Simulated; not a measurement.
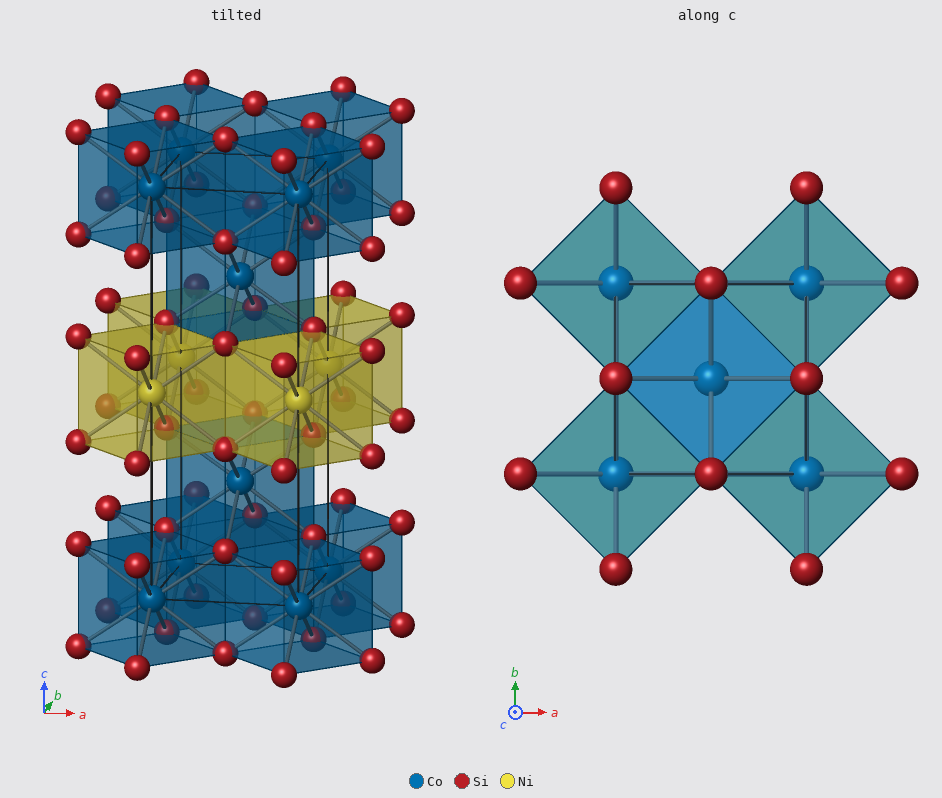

We look at a polyhedral model of the crystal slightly off an axis and along the c axis. Thin lines show the conventional unit cell, with boundary atoms drawn in all their periodic places. Some neighbours outside the box are added.

Co₃Si₈Ni, space group P4/mmm (No. 123), a = 3.795 Å, b = 3.795 Å, c = 10.757 Å, α = 90.00°, β = 90.00°, γ = 90.00°. The model was built from a structure type filled with these elements by a generator (whether the compound takes this form wasn't checked). Earlier steps of the study, as a rule a relaxation of our own, may have changed the cell and positions, so they can lie some per cent off the listed ones. The program was used for an electronic-structure calculation on it.

This one geometry was computed with an electronic-structure code (DFT, plane waves, PAW) at three levels of theory: PBE, PBEsol and r2SCAN.

Question: Which level gives the highest pressure at this volume, and what does that say about its equilibrium volume?

Answer: Highest: PBE (0.0 GPa), which points to the largest equilibrium volume. Lowest, with the smallest volume: PBEsol (-4.8 GPa) and r2SCAN (-4.8 GPa). Levels within 0.5 GPa of each other can't be told apart.

Question: How does the band gap change with the level of theory?

Answer: All levels give a metal.

Question: Collect the results in a table.

Answer:
| level | cutoff (eV) | k-mesh of the run's cell | gap (eV) | pressure (GPa) |
| --- | --- | --- | --- | --- |
| PBE | 420 | 10×10×4 | metal | 0.0 |
| PBEsol | 420 | 10×10×4 | metal | -4.8 |
| r2SCAN | 500 | 10×10×4 | metal | -4.8 |

Gaps are taken on the k-mesh, the band path or extra points of each run.

Wall times with 12 atoms in the input: PBE single point, 39 s; PBEsol single point, 45 s; r2SCAN single point, 79 s. They ran on 4 threads of Arm Neoverse V2. Launch command: `dft run input.yaml --threads 4 --pin off --max-ram 8192MiB --backend cpu --events-out ev --progress --plain --runs-dir out`. Each time covers all that its run computed. The hosts were shared with other jobs. The program was a development build.
